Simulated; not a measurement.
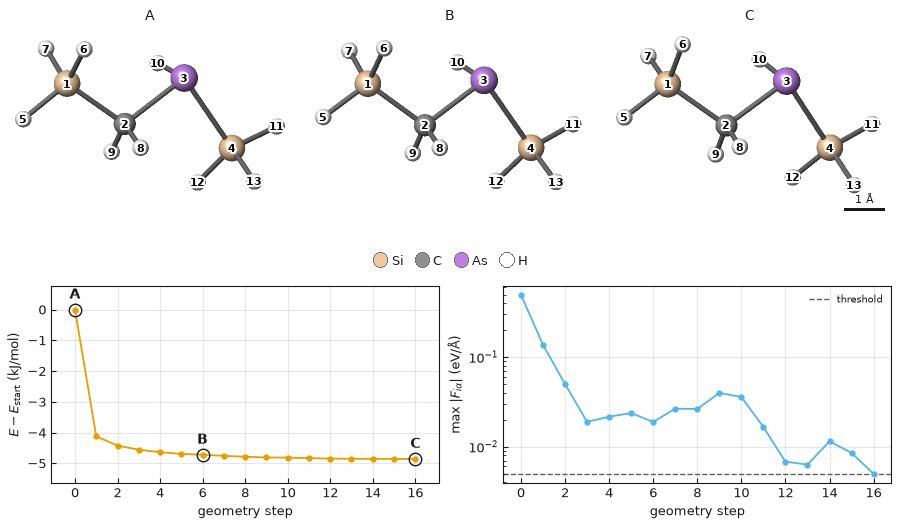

Frames of a relaxation of CH$_{9}$AsSi$_{2}$, marked on the history of the run. Style: ball-and-stick. Shown at a tilt.

The start comes from PBE-D4/def2-SVP.

Method: RKS PBE0-D4/def2-TZVP.

Input file:
```yaml
crystal:
  periodic: [false, false, false]
  atoms:
    - {symbol: Si, position_ang: [-0.491260, 2.387121, -0.305774]}
    - {symbol: C, position_ang: [-0.590469, 0.515987, -0.024064]}
    - {symbol: As, position_ang: [1.113277, -0.220630, 0.758907]}
    - {symbol: Si, position_ang: [0.534549, -2.513246, 0.419794]}
    - {symbol: H, position_ang: [-1.777025, 2.899438, -0.900748]}
    - {symbol: H, position_ang: [-0.247134, 3.091436, 1.001682]}
    - {symbol: H, position_ang: [0.637307, 2.717621, -1.246693]}
    - {symbol: H, position_ang: [-1.397529, 0.306537, 0.710372]}
    - {symbol: H, position_ang: [-0.855137, -0.005252, -0.967026]}
    - {symbol: H, position_ang: [1.912006, -0.181196, -0.560581]}
    - {symbol: H, position_ang: [1.718240, -3.402728, 0.697750]}
    - {symbol: H, position_ang: [0.021643, -2.787540, -0.970797]}
    - {symbol: H, position_ang: [-0.557969, -2.842349, 1.401877]}
basis:
  gaussian: {orbitals: def2-TZVP}
hamiltonian: {xc: pbe0, dispersion: d4}
relax: {f_tol: 0.005, max_steps: 150}
```

Launched with:
```bash
dft run in.yaml --threads 4 --pin off --events-out ev --progress --plain --max-ram 10444MiB
```

### What happens along the run?

H7 moves most after the best rigid fit: 0.29 Å. Largest moves by element: H 0.29 Å, As 0.19 Å, C 0.12 Å, Si 0.09 Å. Among the contacts that change: As3–Si4 2.389 → 2.362 Å, C2–As3 2.015 → 1.989 Å, Si1–C2 1.895 → 1.872 Å, Si1–H5 1.507 → 1.489 Å. Over 16 geometry steps the energy falls by 4.85 kJ/mol. The largest force component goes from 0.5 to 0.005 eV/Å. The run took 89 s on 4 threads of Arm Neoverse V1 (shared host). From step 0 to 6: H7 moves most (0.13 Å), energy −4.72 kJ/mol. From step 6 to 16: H7 moves most (0.18 Å), energy −0.14 kJ/mol.
